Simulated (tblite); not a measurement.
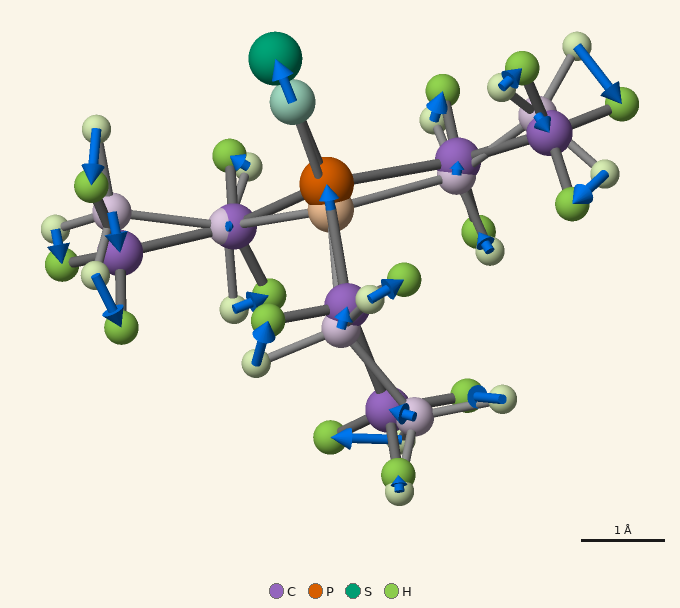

A relaxation of C6H15PS. The starting structure is drawn faded, the final one solid; blue arrows show the displacements, at their true length. The two geometries are superimposed by the best rigid fit.

The picture is a ball-and-stick view, seen at a tilt.

Method: tblite 0.8.0, GFN2-xTB geometry optimisation, gas phase. 

Question: Atoms of which element are displaced furthest, and by how much?

Answer: Hydrogen: up to 0.90 Å, against 0.57 Å for sulfur.

Question: What did the optimiser do to the structure, and how much energy did it gain?

Answer: The largest move after the best rigid fit is that of an H atom, 0.90 Å. By element the largest moves are H 0.90 Å, S 0.57 Å, C 0.51 Å, P 0.32 Å. Some distances before and after: P–S 1.722 → 1.939 Å, C–P 1.804 → 1.849 Å, C–H 1.125 → 1.088 Å, C–C 1.486 → 1.521 Å. Bond angles that change, for instance: C–P–C 114.0° → 106.4°, S–P–C 106.1° → 112.1°, C–P–S 108.5° → 114.3°. Among other motions, groups turn about C–C by about 35°, C–P by about 25°. After 132 geometry steps the energy has fallen by 190.5 kJ/mol. Cost: 1.2 s on 1 thread of Arm Neoverse V1, with other jobs on the host.
